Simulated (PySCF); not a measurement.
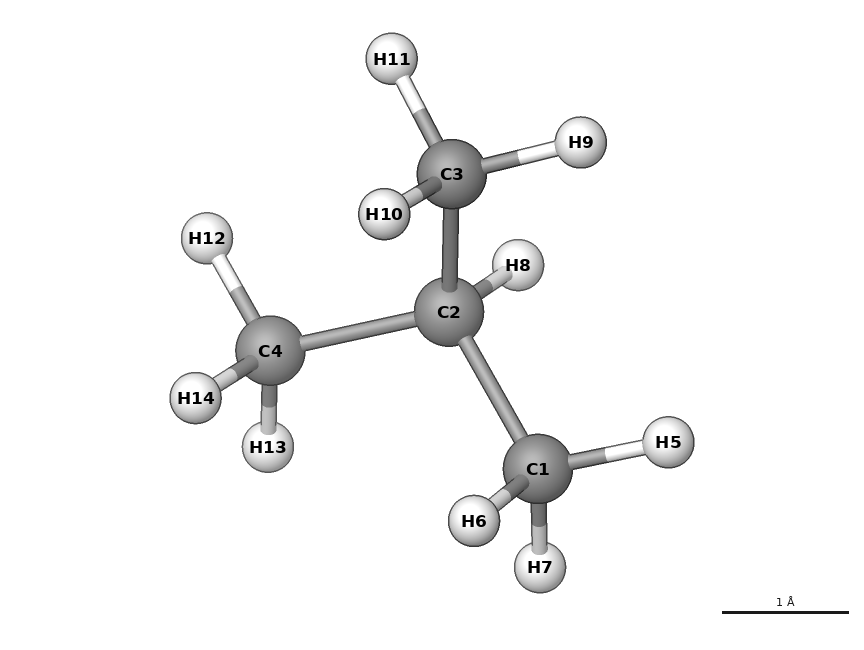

Numbered structure. The computed structure is the end point of a PBE0-D3(BJ)/def2-SVP optimisation. No frequency run is at hand to confirm it as a minimum.

What is the geometry at C1?

C1 has 4 neighbours (C2 at 1.52, H5 at 1.10, H6 at 1.10, H7 at 1.10 Å); the arrangement is tetrahedral.

What is the geometry at C2?

C2 has 4 neighbours (C1 at 1.52, C3 at 1.52, C4 at 1.52, H8 at 1.11 Å); the arrangement is tetrahedral.

Time and hardware: the PBE0-D3(BJ)/def2-SVP geometry optimisation behind this (14 atoms in its input) took 13 s (wall time) on one thread (processor not recorded).
